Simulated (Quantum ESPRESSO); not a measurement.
# Carriers in ZnH2 (invented, CdI2 type), part 2 of 7

How do electrons and holes move in ZnH2 (invented, CdI2 type)? Find the band edges, their curvature and the transport coefficients against doping.

Quantum ESPRESSO 7.5; DFT PBEsol, scalar-relativistic, plane waves, GBRV ultrasoft pseudopotentials.

So far, gap on the ground-state mesh (eV): step 2 (a first look on a coarse mesh) 1.67.

## Step 3: Relaxing the structure

Gaps and masses hang on the geometry, which is therefore relaxed at this level first.

relax.in

```
 &control
    calculation='vc-relax',
    prefix='x',
    outdir='./tmp',
    pseudo_dir='./pseudo',
    tprnfor=.true.,
    tstress=.true.,
    forc_conv_thr=2.0d-05,
    etot_conv_thr=1.0d-07,
    nstep=40,
 /
 &system
    ibrav=0,
    nat=3,
    ntyp=2,
    ecutwfc=45.0,
    ecutrho=270.0,
    occupations='fixed',
    nbnd=13,
 /
 &electrons
    conv_thr=1.0d-11,
    mixing_beta=0.7,
    electron_maxstep=100,
 /
 &ions
 /
 &cell
    press_conv_thr=0.1,
 /
ATOMIC_SPECIES
 Zn     65.3800  Zn.upf
 H       1.0080  H.upf
CELL_PARAMETERS angstrom
     3.026417123    0.000000000    0.000000000
    -1.513208562    2.620954111    0.000000000
     0.000000000    0.000000000    5.371060000
ATOMIC_POSITIONS crystal
 Zn     0.000000000   0.000000000   0.000000000
 H      0.333333333   0.666666667   0.230035000
 H      0.666666667   0.333333333   0.769965000
K_POINTS automatic
 9 9 6 0 0 0
```

On the command line:

```
$ OMP_NUM_THREADS=1 mpirun -n 4 pw.x -nk 4 -in relax.in > relax.out
```

Output:

```text
[banner, memory and clock lines left out]
Program PWSCF v.7.5

     Message from routine setup:
     using ibrav=0 with symmetry is DISCOURAGED, use correct ibrav instead

     G-vector sticks info

     bravais-lattice index     =            0
     lattice parameter (alat)  =       5.7191  a.u.
     unit-cell volume          =     287.5046 (a.u.)^3
     number of atoms/cell      =            3
     number of atomic types    =            2
     number of electrons       =        22.00
     number of Kohn-Sham states=           13
     kinetic-energy cutoff     =      45.0000  Ry
     charge density cutoff     =     270.0000  Ry
     scf convergence threshold =      1.0E-11
     mixing beta               =       0.7000
     number of iterations used =            8  plain     mixing
     energy convergence thresh.=      1.0E-07
     force convergence thresh. =      2.0E-05
     press convergence thresh. =      1.0E-01
     Exchange-correlation= SLA  PW   PSX  PSC
                           (   1   4  10   8   0   0   0)
     nstep                     =           40

     celldm(1)=   5.719100  celldm(2)=   0.000000  celldm(3)=   0.000000
     celldm(4)=   0.000000  celldm(5)=   0.000000  celldm(6)=   0.000000

     crystal axes: (cart. coord. in units of alat)
               a(1) = (   1.000000   0.000000   0.000000 )
               a(2) = (  -0.500000   0.866025   0.000000 )
               a(3) = (   0.000000   0.000000   1.774726 )

     reciprocal axes: (cart. coord. in units 2 pi/alat)
               b(1) = (  1.000000  0.577350 -0.000000 )
               b(2) = (  0.000000  1.154701  0.000000 )
               b(3) = (  0.000000 -0.000000  0.563467 )

     PseudoPot. # 1 for Zn read from file:
     ./pseudo/Zn.upf
     Pseudo is Ultrasoft, Zval = 20.0
     Using radial grid of  943 points,  6 beta functions with:
                l(1) =   0
                l(2) =   0
                l(3) =   1
                l(4) =   1
                l(5) =   2
                l(6) =   2
     Q(r) pseudized with  8 coefficients,  rinner =    1.100   1.100   1.100
                                                       1.100   1.100

     PseudoPot. # 2 for H  read from file:
     ./pseudo/H.upf
     Pseudo is Ultrasoft, Zval =  1.0
     Using radial grid of  615 points,  2 beta functions with:
                l(1) =   0
                l(2) =   0
     Q(r) pseudized with  8 coefficients,  rinner =    0.700

     atomic species   valence    mass     pseudopotential
     Zn               20.00    65.38000     Zn( 1.00)
     H                 1.00     1.00800     H ( 1.00)

     12 Sym. Ops., with inversion, found

   Cartesian axes

     site n.     atom                  positions (alat units)
         1        Zn     tau(   1) = (   0.0000000   0.0000000   0.0000000  )
         2        H      tau(   2) = (  -0.0000000   0.5773503   0.4082490  )
         3        H      tau(   3) = (   0.5000000   0.2886751   1.3664766  )

     number of k points=    62
                       cart. coord. in units 2pi/alat
        k(    1) = (   0.0000000   0.0000000   0.0000000), wk =   0.0041152
        k(    2) = (   0.0000000   0.0000000   0.0939112), wk =   0.0082305
        k(    3) = (   0.0000000   0.0000000   0.1878225), wk =   0.0082305
        k(    4) = (   0.0000000   0.0000000  -0.2817337), wk =   0.0041152
        k(    5) = (   0.0000000   0.1283001   0.0000000), wk =   0.0246914
        k(    6) = (   0.0000000   0.1283001   0.0939112), wk =   0.0246914
        k(    7) = (   0.0000000   0.1283001   0.1878225), wk =   0.0246914
        k(    8) = (   0.0000000   0.1283001  -0.2817337), wk =   0.0246914
        k(    9) = (   0.0000000   0.2566001   0.0000000), wk =   0.0246914
        k(   10) = (   0.0000000   0.2566001   0.0939112), wk =   0.0246914
        k(   11) = (   0.0000000   0.2566001   0.1878225), wk =   0.0246914
        k(   12) = (   0.0000000   0.2566001  -0.2817337), wk =   0.0246914
        k(   13) = (   0.0000000   0.3849002   0.0000000), wk =   0.0246914
        k(   14) = (   0.0000000   0.3849002   0.0939112), wk =   0.0246914
        k(   15) = (   0.0000000   0.3849002   0.1878225), wk =   0.0246914
        k(   16) = (   0.0000000   0.3849002  -0.2817337), wk =   0.0246914
[...]
Dense  grid:    21443 G-vectors     FFT dimensions: (  30,  30,  54)

     Smooth grid:    11695 G-vectors     FFT dimensions: (  25,  25,  45)

     Initial potential from superposition of free atoms

     starting charge      21.9998, renormalised to      22.0000
     Starting wfcs are   15 randomized atomic wfcs

     per-process dynamical memory:    25.8 Mb

     Self-consistent Calculation

     iteration #  1     ecut=    45.00 Ry     beta= 0.70
     Davidson diagonalization with overlap
     ethr =  1.00E-02,  avg # of iterations =  2.7

     Threshold (ethr) on eigenvalues was too large:
     Diagonalizing with lowered threshold

     Davidson diagonalization with overlap
     ethr =  5.63E-04,  avg # of iterations =  1.2

     total energy              =    -463.38113032 Ry
     estimated scf accuracy    <       0.12318541 Ry

     iteration #  2     ecut=    45.00 Ry     beta= 0.70
     Davidson diagonalization with overlap
     ethr =  5.60E-04,  avg # of iterations =  2.2

     total energy              =    -463.40229834 Ry
     estimated scf accuracy    <       0.09376186 Ry

     iteration #  3     ecut=    45.00 Ry     beta= 0.70
     Davidson diagonalization with overlap
     ethr =  4.26E-04,  avg # of iterations =  2.0

     total energy              =    -463.42422792 Ry
     estimated scf accuracy    <       0.00291799 Ry

     iteration #  4     ecut=    45.00 Ry     beta= 0.70
     Davidson diagonalization with overlap
     ethr =  1.33E-05,  avg # of iterations =  2.6

     total energy              =    -463.42481051 Ry
     estimated scf accuracy    <       0.00008289 Ry

     iteration #  5     ecut=    45.00 Ry     beta= 0.70
     Davidson diagonalization with overlap
     ethr =  3.77E-07,  avg # of iterations =  2.2

     total energy              =    -463.42482137 Ry
     estimated scf accuracy    <       0.00000188 Ry

     iteration #  6     ecut=    45.00 Ry     beta= 0.70
     Davidson diagonalization with overlap
     ethr =  8.54E-09,  avg # of iterations =  2.0

     total energy              =    -463.42482153 Ry
     estimated scf accuracy    <       0.00000005 Ry

     iteration #  7     ecut=    45.00 Ry     beta= 0.70
     Davidson diagonalization with overlap
     ethr =  2.25E-10,  avg # of iterations =  2.1

     total energy              =    -463.42482154 Ry
[...]
l(2) =   0
     Q(r) pseudized with  8 coefficients,  rinner =    0.700

     atomic species   valence    mass     pseudopotential
     Zn               20.00    65.38000     Zn( 1.00)
     H                 1.00     1.00800     H ( 1.00)

     12 Sym. Ops., with inversion, found

   Cartesian axes

     site n.     atom                  positions (alat units)
         1        Zn     tau(   1) = (  -0.0000000   0.0000000  -0.0000000  )
         2        H      tau(   2) = (  -0.0000000   0.5224857   0.3254410  )
         3        H      tau(   3) = (   0.4524859   0.2612429   1.0828918  )

     number of k points=    62
                       cart. coord. in units 2pi/alat
[...]
k(   55) = (   0.0000000   0.5670897  -0.1183432), wk =   0.0246914
        k(   56) = (   0.0000000   0.5670897  -0.2366865), wk =   0.0246914
        k(   57) = (  -0.1227785   0.3544311  -0.1183432), wk =   0.0493827
        k(   58) = (  -0.1227785   0.3544311  -0.2366865), wk =   0.0493827
        k(   59) = (  -0.1227785   0.4962035  -0.1183432), wk =   0.0493827
        k(   60) = (  -0.1227785   0.4962035  -0.2366865), wk =   0.0493827
        k(   61) = (  -0.2455571   0.5670897  -0.1183432), wk =   0.0493827
        k(   62) = (  -0.2455571   0.5670897  -0.2366865), wk =   0.0493827

     Dense  grid:    14053 G-vectors     FFT dimensions: (  27,  27,  45)

     Smooth grid:     7571 G-vectors     FFT dimensions: (  24,  24,  36)

     Initial potential from superposition of free atoms

     starting charge      21.9998, renormalised to      22.0000
     Starting wfcs are   15 randomized atomic wfcs

     per-process dynamical memory:    43.6 Mb

     Self-consistent Calculation

[...]
total energy              =    -463.48155342 Ry
[...]
iteration #  4     ecut=    45.00 Ry     beta= 0.70
     Davidson diagonalization with overlap
     ethr =  1.08E-05,  avg # of iterations =  2.2

     total energy              =    -463.48187510 Ry
     estimated scf accuracy    <       0.00004310 Ry

     iteration #  5     ecut=    45.00 Ry     beta= 0.70
     Davidson diagonalization with overlap
     ethr =  1.96E-07,  avg # of iterations =  2.1

     total energy              =    -463.48188939 Ry
     estimated scf accuracy    <       0.00000219 Ry

     iteration #  6     ecut=    45.00 Ry     beta= 0.70
     Davidson diagonalization with overlap
     ethr =  9.97E-09,  avg # of iterations =  2.0

     total energy              =    -463.48188968 Ry
     estimated scf accuracy    <          7.8E-09 Ry

     iteration #  7     ecut=    45.00 Ry     beta= 0.70
     Davidson diagonalization with overlap
     ethr =  3.53E-11,  avg # of iterations =  2.5

     total energy              =    -463.48188968 Ry
     estimated scf accuracy    <          2.4E-09 Ry

     iteration #  8     ecut=    45.00 Ry     beta= 0.70
     Davidson diagonalization with overlap
     ethr =  1.08E-11,  avg # of iterations =  2.0

     total energy              =    -463.48188969 Ry
     estimated scf accuracy    <          4.4E-10 Ry

     iteration #  9     ecut=    45.00 Ry     beta= 0.70
     Davidson diagonalization with overlap
     ethr =  2.01E-12,  avg # of iterations =  2.0

     total energy              =    -463.48188969 Ry
     estimated scf accuracy    <          1.6E-12 Ry

     iteration # 10     ecut=    45.00 Ry     beta= 0.70
     Davidson diagonalization with overlap
     ethr =  1.00E-13,  avg # of iterations =  2.0

     total energy              =    -463.48188969 Ry
     estimated scf accuracy    <          2.4E-12 Ry

     iteration # 11     ecut=    45.00 Ry     beta= 0.70
     Davidson diagonalization with overlap
     ethr =  1.00E-13,  avg # of iterations =  1.0

     End of self-consistent calculation

[...]
k =-0.0000-0.0000 0.1183 (   953 PWs)   bands (ev):

[...]
k =-0.0000-0.0000 0.2367 (   971 PWs)   bands (ev):

[...]
k = 0.1228 0.6380 0.1183 (   940 PWs)   bands (ev):

[...]
k = 0.1228 0.6380 0.2367 (   942 PWs)   bands (ev):

[...]
k = 0.2456 0.4253 0.1183 (   944 PWs)   bands (ev):

[...]
k = 0.2456 0.4253 0.2367 (   952 PWs)   bands (ev):

[...]
k = 0.2456 0.5671 0.1183 (   952 PWs)   bands (ev):

[...]
k = 0.2456 0.5671 0.2367 (   948 PWs)   bands (ev):

[...]
k = 0.3683 0.6380 0.1183 (   963 PWs)   bands (ev):

[...]
k = 0.3683 0.6380 0.2367 (   948 PWs)   bands (ev):

[...]
k = 0.0000 0.1418-0.1183 (   966 PWs)   bands (ev):

[...]
k = 0.0000 0.1418-0.2367 (   971 PWs)   bands (ev):

[...]
k = 0.0000 0.2835-0.1183 (   967 PWs)   bands (ev):

[...]
k = 0.0000 0.2835-0.2367 (   955 PWs)   bands (ev):

[...]
k = 0.0000 0.4253-0.1183 (   955 PWs)   bands (ev):

[...]
k = 0.0000 0.4253-0.2367 (   947 PWs)   bands (ev):

[...]
k = 0.0000 0.5671-0.1183 (   948 PWs)   bands (ev):

  -119.3537 -73.6904 -73.6826 -73.6758  -2.0222  -1.1378  -0.5012  -0.4498
    -0.1507   0.8019   4.9314   8.9757  11.3123

          k = 0.0000 0.5671-0.2367 (   940 PWs)   bands (ev):

  -119.3537 -73.6904 -73.6825 -73.6757  -2.0297  -1.1626  -0.5040  -0.4218
    -0.1506   1.0199   4.9902   8.2139  10.3285

          k =-0.1228 0.3544-0.1183 (   956 PWs)   bands (ev):

  -119.3543 -73.6833 -73.6830 -73.6748  -2.2167  -1.4025  -0.8576  -0.5749
    -0.4548  -0.2664   4.5709  11.4439  12.6938

          k =-0.1228 0.3544-0.2367 (   953 PWs)   bands (ev):

  -119.3543 -73.6833 -73.6830 -73.6748  -2.0537  -1.4452  -0.8727  -0.5289
    -0.4238  -0.2038   3.7146  11.6793  13.2686

          k =-0.1228 0.4962-0.1183 (   952 PWs)   bands (ev):

  -119.3538 -73.6883 -73.6827 -73.6767  -1.8706  -1.1218  -0.7588  -0.5218
    -0.4015   0.6092   5.4540   9.0717  11.9958

          k =-0.1228 0.4962-0.2367 (   947 PWs)   bands (ev):

  -119.3538 -73.6883 -73.6827 -73.6767  -1.8718  -1.1391  -0.7389  -0.5149
    -0.3624   0.7935   5.0560   8.7819  11.4665

          k =-0.2456 0.5671-0.1183 (   952 PWs)   bands (ev):

  -119.3535 -73.6881 -73.6824 -73.6808  -1.6617  -1.1212  -0.9198  -0.6009
    -0.4285   2.3564   5.2292   8.6938  11.1590

          k =-0.2456 0.5671-0.2367 (   948 PWs)   bands (ev):

  -119.3535 -73.6880 -73.6824 -73.6807  -1.6737  -1.1110  -0.9300  -0.6017
    -0.4028   2.5603   5.2457   8.6973  10.3725

     highest occupied, lowest unoccupied level (ev):     5.8026    7.5273

!    total energy              =    -463.48188969 Ry
     estimated scf accuracy    <          1.3E-14 Ry

     The total energy is the sum of the following terms:
     one-electron contribution =    -474.56568356 Ry
     hartree contribution      =     240.54691080 Ry
     xc contribution           =     -43.09780981 Ry
     ewald contribution        =    -186.36530711 Ry

     convergence has been achieved in  11 iterations

     Forces acting on atoms (cartesian axes, Ry/au):

     atom    1 type  1   force =     0.00000000    0.00000000    0.00000000
     atom    2 type  2   force =    -0.00000000   -0.00000000    0.00002057
     atom    3 type  2   force =     0.00000000    0.00000000   -0.00002057

     Total force =     0.000029     Total SCF correction =     0.000000

     Computing stress (Cartesian axis) and pressure

          total   stress  (Ry/bohr**3)                   (kbar)     P=       -3.56
  -0.00002523  -0.00000000   0.00000000           -3.71       -0.00        0.00
  -0.00000000  -0.00002523   0.00000000           -0.00       -3.71        0.00
   0.00000000   0.00000000  -0.00002218            0.00        0.00       -3.26

     XML data file, charge density, pseudopotentials, collected wavefunctions
```

It took 91 s on 4 MPI ranks of Arm Neoverse V1, shared host; peak memory 0.08 GiB.

Relaxation path (22 of 25):

```
step  energy less that of the first step (eV)  largest force (eV/Å)  volume (Å³)
   1                                   0.0000                1.1946        42.60
   2                                  -0.2686                1.0458        39.86
   3                                  -0.5865                0.7450        35.98
   4                                  -0.7796                0.0475        30.60
   6                                  -0.7857                0.0912        31.13
   7                                  -0.7877                0.0652        31.11
   8                                  -0.7897                0.0233        31.03
   9                                  -0.7907                0.0325        30.89
  10                                  -0.7907                0.0369        30.86
  11                                  -0.7908                0.0403        30.82
  12                                  -0.7910                0.0437        30.77
  14                                  -0.7917                0.0520        30.54
  15                                  -0.7923                0.0581        30.34
  16                                  -0.7931                0.0658        30.04
  17                                  -0.7944                0.0763        29.58
  18                                  -0.7959                0.0907        28.88
  19                                  -0.7969                0.1055        27.82
  20                                  -0.7976                0.0875        28.03
  22                                  -0.7993                0.0033        27.85
  23                                  -0.7994                0.0012        27.68
  24                                  -0.7994                0.0001        27.69
  25                                  -0.7765                0.0005        27.69
```

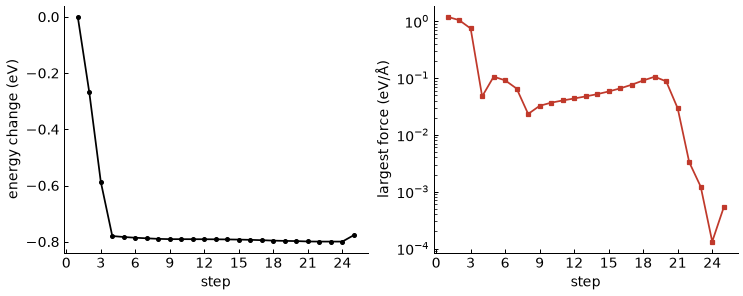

Energy and largest force along the relaxation.

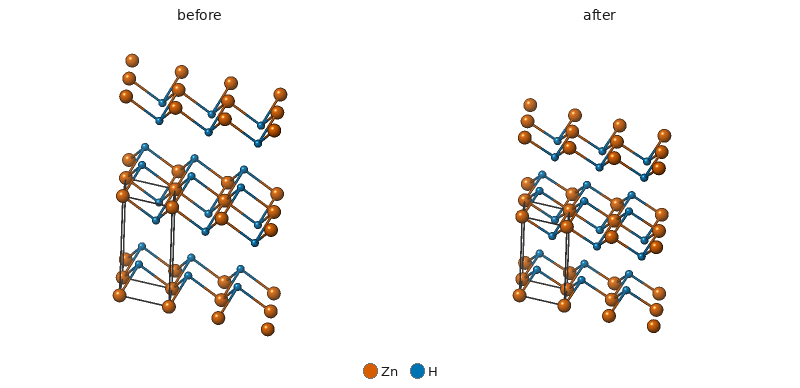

The structure before and after the relaxation, drawn at the same scale. Bonds to atoms that aren't drawn are left out.

```
     cell as run  before  after   change
           a (Å)   3.026  2.739   -9.5 %
           b (Å)   3.026  2.739   -9.5 %
           c (Å)   5.371  4.262  -20.6 %
volume (Å³/atom)   14.20   9.23  -35.0 %
```

The relaxed structure:

```
CELL_PARAMETERS angstrom
2.73882 0.00000 0.00000
-1.36941 2.37189 0.00000
0.00000 0.00000 4.26220
ATOMIC_POSITIONS crystal
Zn 0.00000 0.00000 0.00000
H 0.33333 0.66667 0.23108
H 0.66667 0.33333 0.76892
```

Numbers from this step:

```
free energy                  : -6305.9924 eV
energy per atom              : -2101.9975 eV
volume per atom              : 9.229 Å³
pressure                     : -0.3560 GPa
gap on the ground-state mesh : 1.725 eV
```

The relaxation ends with a largest force of 5.3e-4 eV/Å.

(Part 2 of 7 ends here.)

[Launcher and loader lines and one remark on files are left out of these logs.]

[Logs are printed without paths, hosts, clocks, repeated set-up lines and the standing remarks that a program may print on its own settings, such as how far it seeks lower states.]

[Hosts, paths, dates, database ids (printed as entryN), source tags and the programs' standing remarks are cut or masked in the printed files.]
